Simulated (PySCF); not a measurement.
# C3H5ClO (alpha-epichlorohydrin): what the fields show

The calculation's input:

```
{"job": {"kind": "uv", "xc": "CAM-B3LYP", "basis": "def2-SVPD", "ip": true}, "charge": 0, "multiplicity": 1}
Cl     2.070192     0.784138     1.077823
C      1.208206    -0.176195    -0.155638
C     -0.171740     0.369534    -0.374875
C     -1.311970    -0.145098     0.378950
O     -1.085145    -0.529492    -0.960940
H      1.155604    -1.218355     0.187446
H      1.801962    -0.137961    -1.079481
H     -0.212352     1.400069    -0.754619
H     -2.182833     0.499765     0.549942
H     -1.147252    -0.923156     1.135820
```

Run with:

```sh
OMP_NUM_THREADS=1 python probes_run.py task.json out
```

Geometry: PBE0-D3(BJ)/def2-SVP.

These are results of PySCF 2.14.0, CAM-B3LYP/def2-SVPD, SCF density, gas phase, not measurements.

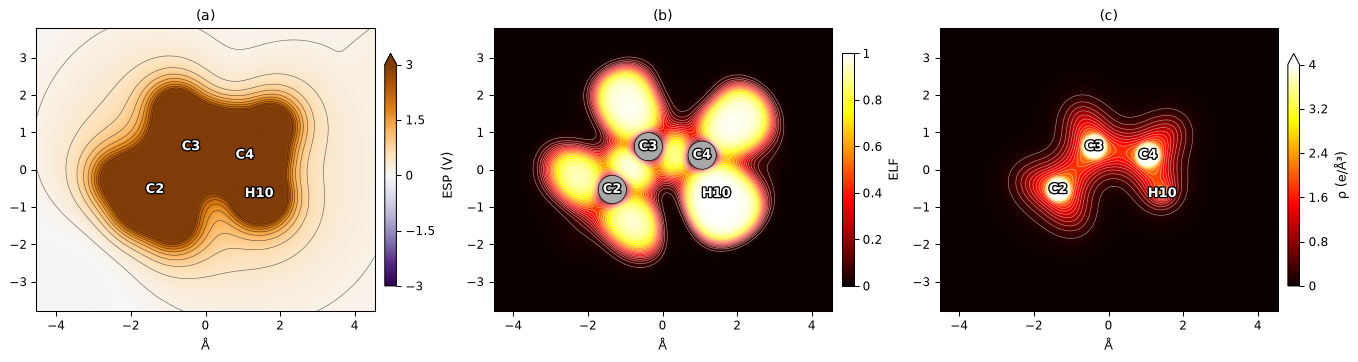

Figure 1. (a) electrostatic potential; (b) electron localisation function; (c) electron density on the plane of atoms C3, C4 and H10. Grey discs cover the atomic cores in the ELF map.

Q: Describe what can be read from this map.

A:
- Atoms in the plane: C and H.
- C–C (1.46 Å): ρ at the midpoint is about 1.7 e/Å³; the ELF peaks at about 0.90 between the atoms, as expected for a covalent bond.
- C–H (1.10 Å): the density is about 2 e/Å³ at the midpoint; the ELF climbs to about 1 towards the hydrogen, as it does in any bond to H; a covalent bond by its length.
- The potential has no marked negative region in this plane.

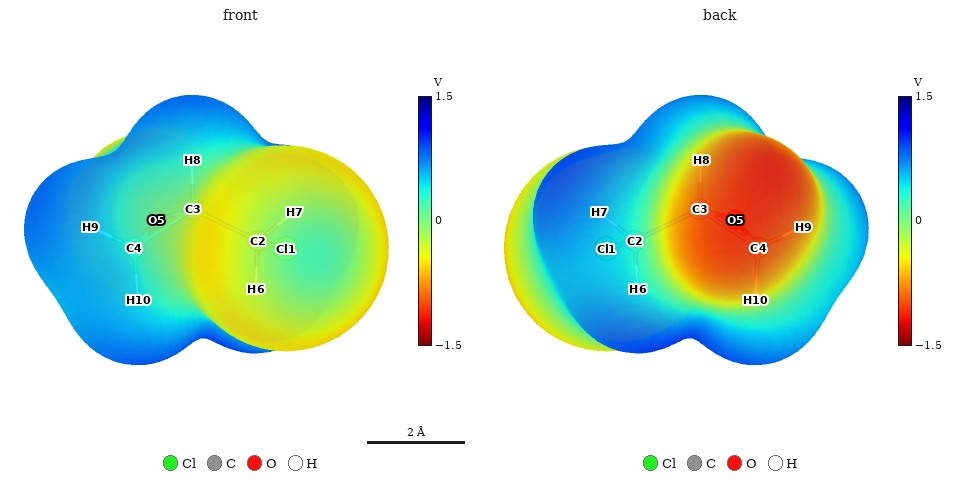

Figure 2. The molecular electrostatic potential painted on the density surface at 0.001 e/bohr³, seen from the front and from behind; red is negative and blue positive.

Q: Describe the electrostatic potential map.

A: The most negative region (about −1.2 V, or −28 kcal/mol for a unit charge) lies over O5, the most positive (about +0.9 V, or +21 kcal/mol for a unit charge) over H6, H7 and H10. Cl1 shows a σ-hole: about +0.2 V at the tip opposite its bond, against about −0.4 V, or −9 kcal/mol for a unit charge on its flanks. O5 is a likely acceptor of a hydrogen bond.

Q: How polar is the molecule by this calculation?

A: Its dipole moment is 0.52 D.

Timing: the TDDFT CAM-B3LYP/def2-SVPD run behind this (10 atoms in its input) took 96 s on one thread of Arm Neoverse V2, with a peak memory of 0.66 GiB. The host was shared with other jobs.
